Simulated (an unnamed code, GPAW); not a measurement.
# Work function of a 2-layer slab of Pd(110) at several levels, part 2 of 3

Aim: the work function of both faces of a 2-layer slab of Pd(110), and its spread over functionals and bases.

GPAW 26.7.0 and the unnamed code; unnamed-code plane waves; slab in vacuum with a dipole correction, relaxation (the session's first sound run).

So far: Starting point; Relaxing the atoms.

## 2. Relaxing the atoms (continued)

The electrostatic potential energy of an electron (with the applied field's), less the Fermi level, planar mean by z:

```
z (Å)  electrostatic potential energy of an electron (with the applied field's), less the Fermi level, planar mean (eV)
    0                                                                                                              5.12
    1                                                                                                              5.12
    2                                                                                                              5.12
    3                                                                                                              5.12
    4                                                                                                              5.12
    5                                                                                                              5.12
    6                                                                                                              5.11
    7                                                                                                              4.97
    8                                                                                                              2.71
    9                                                                                                             -11.0
   10                                                                                                             -11.2
   11                                                                                                              2.48
   12                                                                                                              4.96
   13                                                                                                              5.11
   14                                                                                                              5.12
   15                                                                                                              5.12
   16                                                                                                              5.12
   17                                                                                                              5.12
   18                                                                                                              5.12
   19                                                                                                              5.12
```

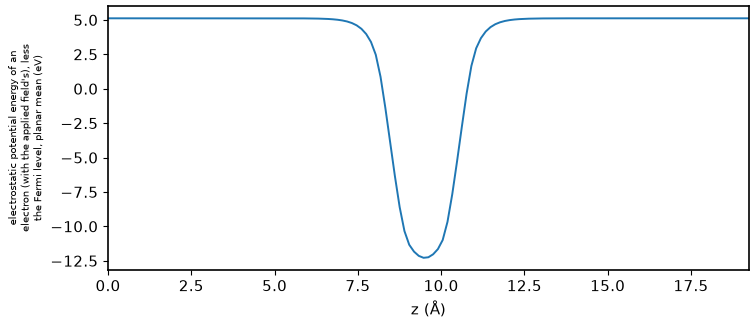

Electrostatic potential energy of an electron (with the applied field's), less the Fermi level, planar mean against z.

Valence density, planar mean against z:

```
z (Å)  valence density, planar mean (e/Å³)
    5                               2.5e-5
    6                               3.8e-4
    7                              0.00606
    8                                0.118
    9                                 1.66
   10                                 1.67
   11                                0.131
   12                              0.00656
   13                               4.2e-4
   14                               2.6e-5
```

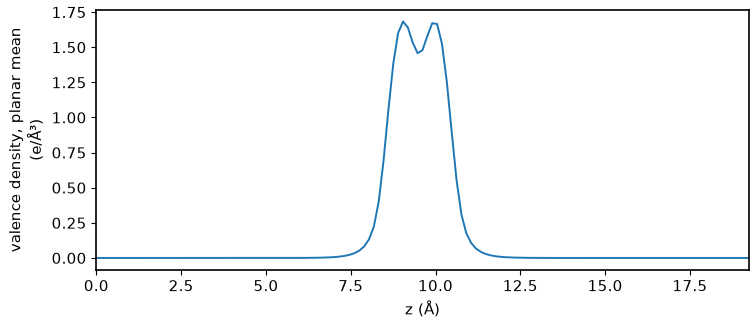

Valence density, planar mean, plotted against z.

The relaxation lowered the energy of the cell by 0.156 eV.

## 3. The slab's potential

With the geometry fixed, the planar mean of the potential gives the vacuum level on each side.

This step: GPAW, PAW setups; slab in vacuum (GPAW 26.7.0).

Contents of run.py:

```python
import json
import numpy as np
from ase import Atoms
from gpaw import GPAW, PW

slab = Atoms(
    ['Pd', 'Pd'],
    positions=[
        [1.94500, 1.37532, 9.00000],
        [0.00000, -0.00000, 10.02603]],
    cell=[[3.89, 0.0, 0.0], [0.0, 2.75065, 0.0], [0.0, 0.0, 19.37532]],
    pbc=[True, True, False])

slab.calc = GPAW(mode=PW(400), xc='PBE', kpts={'size': (8, 11, 1), 'gamma': True},
                 occupations={'name': 'fermi-dirac', 'width': 0.1}, nbands='140%',
                 convergence={'density': 1e-05}, maxiter=200,
                 poissonsolver={'dipolelayer': 'xy'},
                 symmetry={'tolerance': 1e-3}, txt='slab.txt')
result = {}
energy = slab.get_potential_energy()
fermi = slab.calc.get_fermi_level()
v = slab.calc.get_electrostatic_potential().mean((0, 1)) - fermi
n = slab.calc.get_pseudo_density().mean((0, 1))
L = slab.cell[2, 2]
z = np.arange(len(v)) * L / len(v)
low, high = slab.positions[:, 2].min(), slab.positions[:, 2].max()
below, above = np.interp([low - 6.8, high + 6.8], z, v)
slopes = [np.interp(x, z, np.gradient(v, z)) for x in (low - 6.8, high + 6.8)]
eps = np.array([[slab.calc.get_eigenvalues(k, s) for k in range(len(slab.calc.get_ibz_k_points()))]
                for s in range(slab.calc.get_number_of_spins())]) - fermi
top, bottom = eps[eps < 0].max(), eps[eps > 0].min()
dipole = slab.get_dipole_moment()[2]
print(f'energy {energy:.4f} eV, Fermi level {fermi:.4f} eV, dipole {dipole:.5f} e A')
print(f'potential 6.8 A off the faces, from the Fermi level: lower {below:.4f} eV, upper {above:.4f} eV')
print(f'slope of the potential there: lower {slopes[0]:.5f}, upper {slopes[1]:.5f} eV/A')
print(f'nearest levels on the mesh: {top:.4f} and {bottom:.4f} eV')
print('magnetic moment', round(slab.get_magnetic_moment(), 3))
result.update(energy=energy, fermi=fermi, dipole=dipole, below=below, above=above, slopes=slopes, edges=[top, bottom],
              z=z.tolist(), v=v.tolist(), n=n.tolist(), positions=slab.positions.tolist(),
              forces=slab.get_forces(apply_constraint=False).tolist(), moments=slab.get_magnetic_moments().tolist())
json.dump(result, open('result.json', 'w'))
```

Command:

```
> OMP_NUM_THREADS=1 OPENBLAS_NUM_THREADS=1 python run.py
```

Numbers of over 12 decimals in the logs are rounded to 6 here.

The log of the run:

```text
energy -5.7678 eV, Fermi level -3.0298 eV, dipole -0.00002 e A
potential 6.8 A off the faces, from the Fermi level: lower 5.1159 eV, upper 5.1159 eV
slope of the potential there: lower -0.00003, upper -0.00001 eV/A
nearest levels on the mesh: -0.0396 and 0.0084 eV
magnetic moment 0.0
```

This step gave:

* dipole along the normal: -1.78e-5 e·Å
* levels nearest the Fermi level on the mesh: -0.03955, 0.008409 eV from the Fermi level
* upper work function: 5.116 eV
* lower work function: 5.116 eV

The electrostatic potential energy of an electron (without an applied field's), less the Fermi level, planar mean by z:

```
z (Å)  electrostatic potential energy of an electron (without an applied field's), less the Fermi level, planar mean (eV)
    0                                                                                                                5.12
    1                                                                                                                5.12
    2                                                                                                                5.12
    3                                                                                                                5.12
    4                                                                                                                5.12
    5                                                                                                                5.12
    6                                                                                                                5.11
    7                                                                                                                4.97
    8                                                                                                                2.75
    9                                                                                                               -13.8
   10                                                                                                               -14.0
   11                                                                                                                2.58
   12                                                                                                                4.96
   13                                                                                                                5.11
   14                                                                                                                5.12
   15                                                                                                                5.12
   16                                                                                                                5.12
   17                                                                                                                5.12
   18                                                                                                                5.12
   19                                                                                                                5.12
```

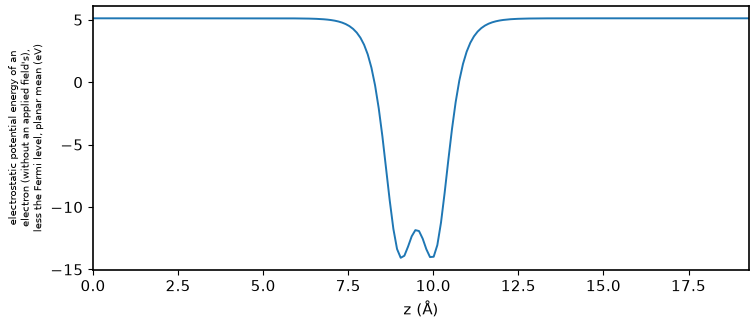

Electrostatic potential energy of an electron (without an applied field's), less the Fermi level, planar mean, plotted against z.

Pseudo valence density, planar mean against z:

```
z (Å)  pseudo valence density, planar mean (e/Å³)
    4                                           0
    6                                      3.9e-4
    8                                       0.116
   10                                        1.69
   12                                     0.00671
   14                                      2.6e-5
```

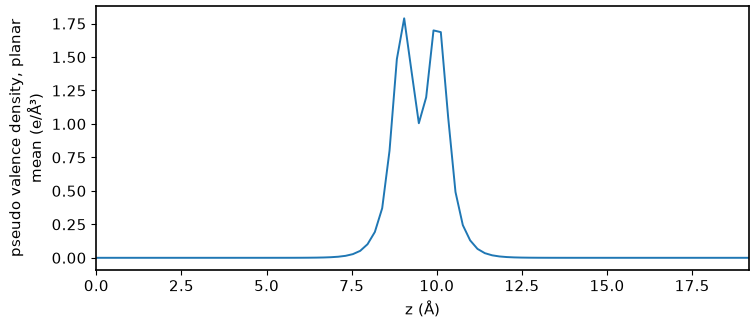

Pseudo valence density, planar mean against z.

The potential is flat to 3.3e-5 eV/Å where it is read, so the vacuum is wide enough. The geometry is the other program's minimum; here the largest force on a free atom is 0.012 eV/Å.

## 4. Self-consistent run: xc = "RPBE"

The same geometry under RPBE, to see how far the functional moves the levels against the vacuum.

run.py: that of step 3 with these lines changed.

```diff
@@ -13,3 +13,3 @@
 
-slab.calc = GPAW(mode=PW(400), xc='PBE', kpts={'size': (8, 11, 1), 'gamma': True},
+slab.calc = GPAW(mode=PW(400), xc='RPBE', kpts={'size': (8, 11, 1), 'gamma': True},
                  occupations={'name': 'fermi-dirac', 'width': 0.1}, nbands='140%',
```

The log of the run:

```text
energy -4.8010 eV, Fermi level -2.8662 eV, dipole -0.00001 e A
potential 6.8 A off the faces, from the Fermi level: lower 4.9429 eV, upper 4.9427 eV
slope of the potential there: lower -0.00003, upper -0.00001 eV/A
nearest levels on the mesh: -0.0410 and 0.0089 eV
magnetic moment 0.0
```

This step gave:

```yaml
dipole_along_the_normal: -9.45e-6 e·Å
levels_nearest_the_fermi_level_on_the_mesh: -0.04099, 0.008932 eV from the Fermi level
upper_work_function: 4.943 eV
lower_work_function: 4.943 eV
```

The electrostatic potential energy of an electron (without an applied field's), less the Fermi level, planar mean by z:

```
z (Å)  electrostatic potential energy of an electron (without an applied field's), less the Fermi level, planar mean (eV)
    0                                                                                                                4.94
    1                                                                                                                4.94
    2                                                                                                                4.94
    3                                                                                                                4.94
    4                                                                                                                4.94
    5                                                                                                                4.94
    6                                                                                                                4.93
    7                                                                                                                4.79
    8                                                                                                                2.59
    9                                                                                                               -13.9
   10                                                                                                               -14.1
   11                                                                                                                2.42
   12                                                                                                                4.78
   13                                                                                                                4.93
   14                                                                                                                4.94
   15                                                                                                                4.94
   16                                                                                                                4.94
   17                                                                                                                4.94
   18                                                                                                                4.94
   19                                                                                                                4.94
```

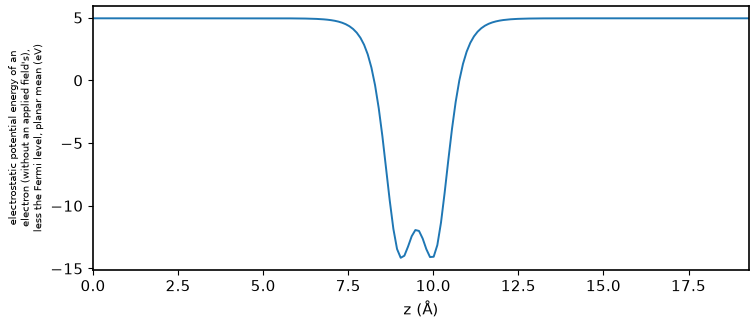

Electrostatic potential energy of an electron (without an applied field's), less the Fermi level, planar mean against z.

The pseudo valence density, planar mean by z:

```
z (Å)  pseudo valence density, planar mean (e/Å³)
    5                                      2.9e-5
    6                                      4.2e-4
    7                                     0.00620
    8                                       0.116
    9                                        1.73
   10                                        1.69
   11                                       0.124
   12                                     0.00662
   13                                      4.6e-4
   14                                      3.0e-5
```

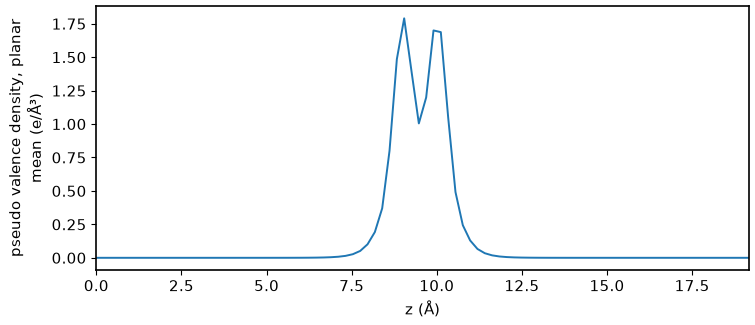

Pseudo valence density, planar mean, plotted against z.

Force by atom:

```
atom  x (eV/Å)  y (eV/Å)  z (eV/Å)   size
 Pd1     0.000     0.000    -0.265  0.265
 Pd2     0.000     0.000     0.264  0.264
```

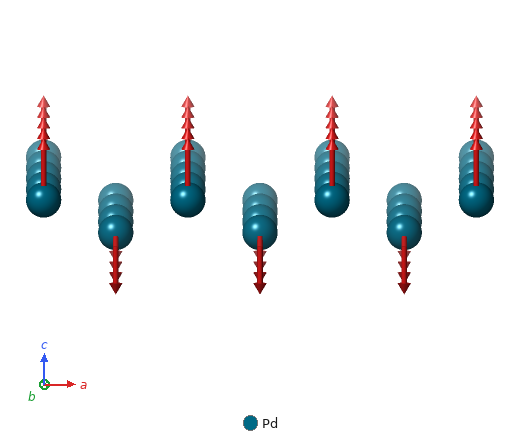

Force as arrows, the longest 0.265 eV/Å. 3×4×1 cells are drawn. Some periodic images of atoms are drawn too.

The upper face's work function is 4.943 eV, against 5.116 eV in the first plane-wave PBE run at this geometry.

## 5. Self-consistent run: xc = "LDA"

The same geometry under LDA, to see how far the functional moves the levels against the vacuum.

run.py: that of step 4 with these lines changed.

```diff
@@ -13,3 +13,3 @@
 
-slab.calc = GPAW(mode=PW(400), xc='RPBE', kpts={'size': (8, 11, 1), 'gamma': True},
+slab.calc = GPAW(mode=PW(400), xc='LDA', kpts={'size': (8, 11, 1), 'gamma': True},
                  occupations={'name': 'fermi-dirac', 'width': 0.1}, nbands='140%',
```

The log of the run:

```text
energy -7.7218 eV, Fermi level -3.4144 eV, dipole -0.00000 e A
potential 6.8 A off the faces, from the Fermi level: lower 5.5102 eV, upper 5.5099 eV
slope of the potential there: lower -0.00003, upper -0.00001 eV/A
nearest levels on the mesh: -0.0354 and 0.0053 eV
magnetic moment 0.0
```

Numbers from this step:

| Property | Result |
| --- | --- |
| dipole along the normal | -4.00e-6 e·Å |
| levels nearest the Fermi level on the mesh | -0.03544, 0.005327 eV from the Fermi level |
| upper work function | 5.510 eV |
| lower work function | 5.510 eV |

The electrostatic potential energy of an electron (without an applied field's), less the Fermi level, planar mean by z:

```
z (Å)  electrostatic potential energy of an electron (without an applied field's), less the Fermi level, planar mean (eV)
    0                                                                                                                5.51
    1                                                                                                                5.51
    2                                                                                                                5.51
    3                                                                                                                5.51
    4                                                                                                                5.51
    5                                                                                                                5.51
    6                                                                                                                5.50
    7                                                                                                                5.38
    8                                                                                                                3.14
    9                                                                                                               -13.5
   10                                                                                                               -13.7
   11                                                                                                                2.97
   12                                                                                                                5.36
   13                                                                                                                5.50
   14                                                                                                                5.51
   15                                                                                                                5.51
   16                                                                                                                5.51
   17                                                                                                                5.51
   18                                                                                                                5.51
   19                                                                                                                5.51
```

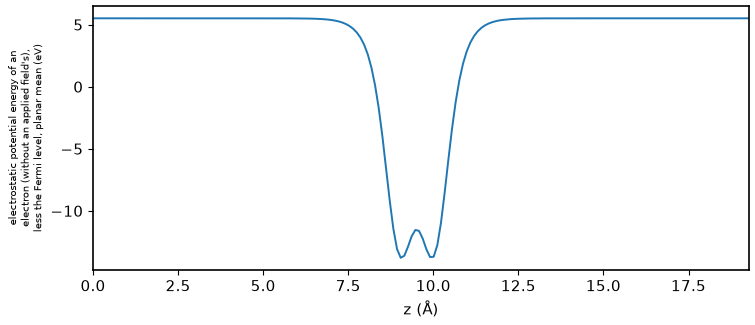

Electrostatic potential energy of an electron (without an applied field's), less the Fermi level, planar mean, plotted against z.

The upper face's work function is 5.510 eV, against 5.116 eV in the first plane-wave PBE run at this geometry.

## 6. Self-consistent run: xc = "vdW-DF2"

The same geometry under vdW-DF2, to see how far the functional moves the levels against the vacuum (the van der Waals functionals take revPBE setups).

run.py: that of step 5 with these lines changed.

```diff
@@ -13,3 +13,3 @@
 
-slab.calc = GPAW(mode=PW(400), xc='LDA', kpts={'size': (8, 11, 1), 'gamma': True},
+slab.calc = GPAW(mode=PW(400), xc='vdW-DF2', kpts={'size': (8, 11, 1), 'gamma': True},
                  occupations={'name': 'fermi-dirac', 'width': 0.1}, nbands='140%',
```

The log of the run:

```text
energy -186.6943 eV, Fermi level -3.3056 eV, dipole -0.00013 e A
potential 6.8 A off the faces, from the Fermi level: lower 5.4599 eV, upper 5.4617 eV
slope of the potential there: lower -0.00005, upper -0.00001 eV/A
nearest levels on the mesh: -0.0107 and 0.0157 eV
magnetic moment 0.0
```

Numbers from this step:

```yaml
dipole_along_the_normal: -1.30e-4 e·Å
levels_nearest_the_fermi_level_on_the_mesh: -0.01070, 0.01574 eV from the Fermi level
upper_work_function: 5.462 eV
lower_work_function: 5.460 eV
```

The upper face's work function is 5.462 eV, against 5.116 eV in the first plane-wave PBE run at this geometry.

[end of part 2 of 3]

[Logs are printed without paths, hosts, clocks, repeated set-up lines and the standing remarks that a program may print on its own settings, such as how far it seeks lower states.]

[Hosts, paths, dates, database ids (printed as entryN), source tags and the programs' standing remarks are cut or masked in the printed files.]
